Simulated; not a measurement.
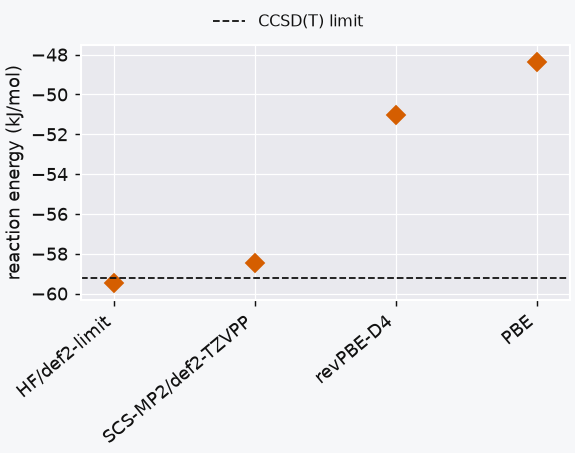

Electronic reaction energy of C₂H₅ClFIn (C[CH2][In]([F])[Cl]) + HCl (Cl) → C₂H₅Cl₂In (C[CH2][In]([Cl])[Cl]) + HF (F) (SMILES in brackets) at several levels (functionals in def2-TZVPP unless a basis is named), isolated molecules at PBE0-D4 triple-zeta geometries, minima by their frequencies, no zero-point or thermal terms. The line is frozen-core CCSD(T) at the basis limit (MP2 extrapolated from triple and quadruple zeta, plus CCSD(T) less MP2 in a smaller set). No dispersion term is added to PBE. The distance of SCS-MP2/def2-TZVPP to the limit includes basis error. Core potentials past Kr.

Which level comes closest to the line (CCSD(T) limit), and which misses most?

Closest HF/def2-limit (−59.5 kJ/mol), against −59.2 kJ/mol; farthest PBE (−48.4 kJ/mol).

What range do the values span, the line included?

From −59.5 kJ/mol (HF/def2-limit) to −48.4 kJ/mol (PBE).

Caveats: outer-core shells are correlated without core-valence functions, which makes the correlated values less sure; spin-orbit coupling is left out, and with In it can shift these values; one conformer of each flexible molecule.
